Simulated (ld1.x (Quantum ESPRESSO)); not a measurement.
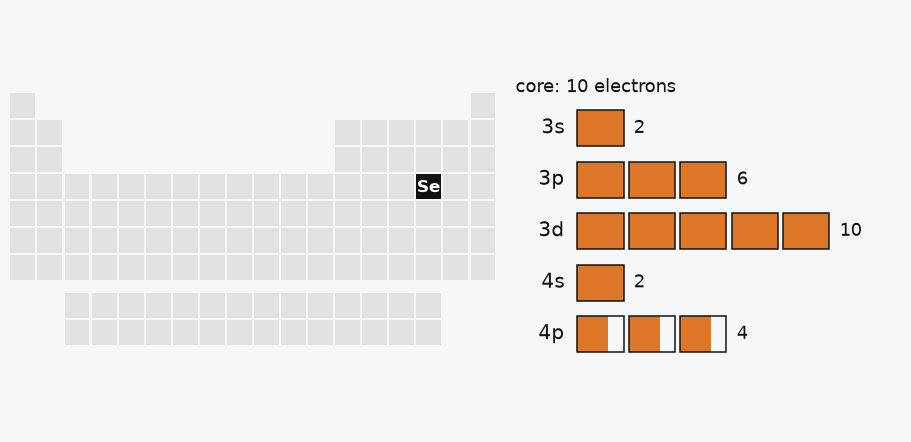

Figure 1. Left, the place of selenium in the periodic table; right, the valence shells of the reference configuration: a box for each of the 2l + 1 orbitals, shaded by the share of the shell that is filled, with the electron count at the right.

## Pseudopotential generation for Se

Selenium (Se, Z = 34), core [Ne], reference valence 3s2 3p6 3d10 4s2 4p4, valence charge 24. Level asked for: ultrasoft potential, PBEsol, scalar-relativistic, made with ld1.x (Quantum ESPRESSO) 7.5.

**The input**
```
 &input
   title='Se', zed=34., rel=1, dft='PBESOL', iswitch=3,
   config='[Ar] 3d10 4s2 4p4',
   nld=3, rlderiv=1.05, eminld=-18.0, emaxld=5.0, deld=0.04
 /
 &inputp
   pseudotype=3, tm=.true., lloc=-1, rcloc=0.65,
   nlcc=.true., new_core_ps=.true.,
   which_augfun='PSQ', rmatch_augfun=0.60,
   file_pseudopw='Se.UPF', file_wfcaegen='ae.wfc', file_wfcncgen='nc.wfc', file_beta='beta', file_chi='chi', file_wfcusgen='us.wfc'
 /
6
3S  1  0   2.00   0.00  0.75  0.85  0.0
4S  2  0   2.00   0.00  0.75  0.85  0.0
3P  2  1   6.00   0.00  0.80  0.90  0.0
4P  3  1   4.00   0.00  0.80  0.90  0.0
3D  3  2  10.00   0.00  0.80  0.95  0.0
3D  3  2   0.00  -3.35  0.80  0.95  0.0
 &test
   configts(1)='3s2 3p6 3d10 4s2 4p4'
 /
```

Hardware: 1 CPU thread, shared host.

Run as:
```bash
ld1.x < Se.in > Se.out
```

**Output**
```
     Program LD1 v.7.5
     --------------------------- All-electron run ----------------------------

     Se
     scalar relativistic calculation

     atomic number is 34.00
     dft =PBESOL   lsd =0 sic =0 latt =0  beta=0.20 tr2=1.0E-14
     Exchange-correlation= PBESOL
                           (   1   4  10   8   0   0   0)
     mesh =1211 r(mesh) =  99.34906 a.u. xmin = -7.00 dx = 0.01250
     1 Ry =  13.60569312 eV, c = 137.03599908

     n l     nl                  e(Ry)          e(Ha)          e(eV)
     1 0     1S 1( 2.00)      -918.3905      -459.1953    -12495.3394
     2 0     2S 1( 2.00)      -118.0358       -59.0179     -1605.9587
     2 1     2P 1( 6.00)      -103.8487       -51.9243     -1412.9329
     3 0     3S 1( 2.00)       -15.6618        -7.8309      -213.0903
     3 1     3P 1( 6.00)       -11.2273        -5.6137      -152.7552
     3 2     3D 1(10.00)        -3.9042        -1.9521       -53.1197
     4 0     4S 1( 2.00)        -1.2709        -0.6355       -17.2916
     4 1     4P 1( 4.00)        -0.4785        -0.2392        -6.5101

     final scf error:  7.0E-15 reached in  37 iterations

     Etot =   -4856.606378 Ry,   -2428.303189 Ha,  -66077.495998 eV

     Ekin =    4955.356302 Ry,    2477.678151 Ha,   67421.057163 eV
     Encl =  -11711.959396 Ry,   -5855.979698 Ha, -159349.325415 eV
     Eh   =    2072.227662 Ry,    1036.113831 Ha,   28194.093646 eV
     Exc  =    -172.230946 Ry,     -86.115473 Ha,   -2343.321391 eV

     normalization and overlap integrals

     s(1S/1S) =  1.000000  <r> =   0.0441  <r2> =    0.0026  r(max) =   0.0287
     s(2S/2S) =  1.000000  <r> =   0.1961  <r2> =    0.0453  r(max) =   0.1651
     s(2P/2P) =  1.000000  <r> =   0.1712  <r2> =    0.0359  r(max) =   0.1318
     s(3S/3S) =  1.000000  <r> =   0.5745  <r2> =    0.3801  r(max) =   0.5021
     s(3P/3P) =  1.000000  <r> =   0.5899  <r2> =    0.4084  r(max) =   0.5021
     s(3D/3D) =  1.000000  <r> =   0.6308  <r2> =    0.4982  r(max) =   0.4544
     s(4S/4S) =  1.000000  <r> =   1.7946  <r2> =    3.7050  r(max) =   1.5085
     s(4P/4P) =  1.000000  <r> =   2.2971  <r2> =    6.2421  r(max) =   1.7970

     ------------------------ End of All-electron run ------------------------

     --------------------- Generating US pseudopotential ---------------------

      Generating local potential from pseudized AE potential:
      Matching radius rcloc =   0.6500

      Local pseudo, rcloc= 0.653 Estimated cut-off energy=    57.21 Ry

      Computing core charge for nlcc:

       r > 0.26 : true rho core
      Core charge pseudized with two Bessel functions
      Integrated core pseudo-charge :   7.97
      Wfc-us  3S rcutus= 0.860  Estimated cut-off energy=    71.71 Ry
      Wfc-us  4S rcutus= 0.860  Estimated cut-off energy=   142.62 Ry
      Wfc-us  3P rcutus= 0.904  Estimated cut-off energy=   102.39 Ry
      Wfc-us  4P rcutus= 0.904  Estimated cut-off energy=   188.78 Ry
      Wfc-us  3D rcutus= 0.950  Estimated cut-off energy=   130.34 Ry
      Wfc-us  3D rcutus= 0.950  Estimated cut-off energy=   135.03 Ry

     Q pseudized with Bessel functions
     Expected ecutrho=    1057.8960 due to l1=  2   l2=  2

 %%%%%%%%%%%%%%%%%%%%%%%%%%%%%%%%%%%%%%%%%%%%%%%%%%%%%%%%%%%%%%%%%%%%%%%%%%%%%%
     Error in routine chargeps (1):
     negative rho
 %%%%%%%%%%%%%%%%%%%%%%%%%%%%%%%%%%%%%%%%%%%%%%%%%%%%%%%%%%%%%%%%%%%%%%%%%%%%%%

     stopping ...
```

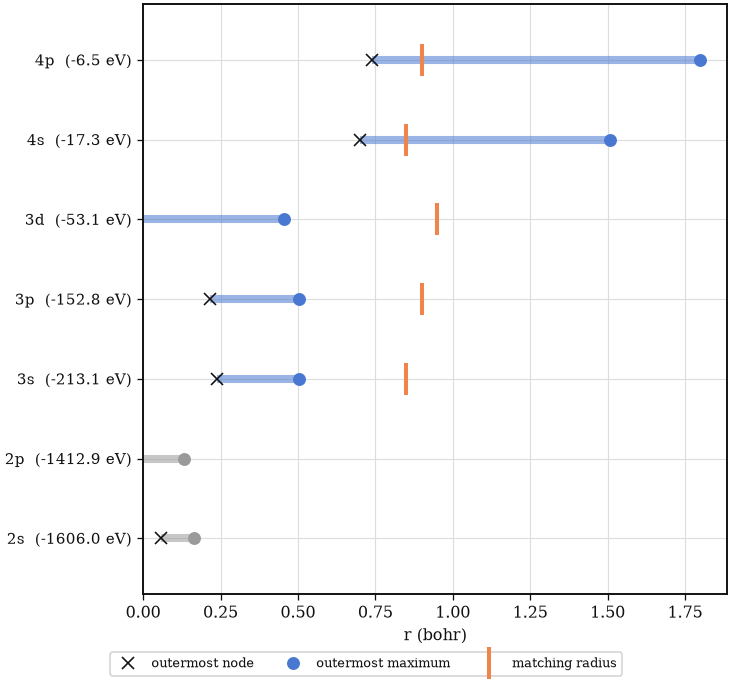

Figure 2. Outer shells of the all-electron reference atom: each bar runs from the outermost node (or the nucleus) to the outermost maximum of u(r); the tick is the radius chosen for the pseudo-wave. Shells without a tick have no pseudo-wave of their own. Levels, nodes and maxima are from ld1.x, scalar-relativistic.

- Radii against the shells: 3s: 0.85 bohr, outside the maximum; 3p: 0.90 bohr, outside the maximum; 3d: 0.95 bohr, outside the maximum; 4s: 0.85 bohr, between node and maximum; 4p: 0.90 bohr, between node and maximum.

**Outcome**

```tsv
quantity	value
outcome	ended with an error
```

**Diagnosis**

The generator stopped with the message “chargeps: negative rho”. In words: the spherical valence density built from the smooth waves and the augmentation charge turned negative at some radius.

Run time: the run behind this lasted 0.19 s of wall time on one thread (processor not recorded).
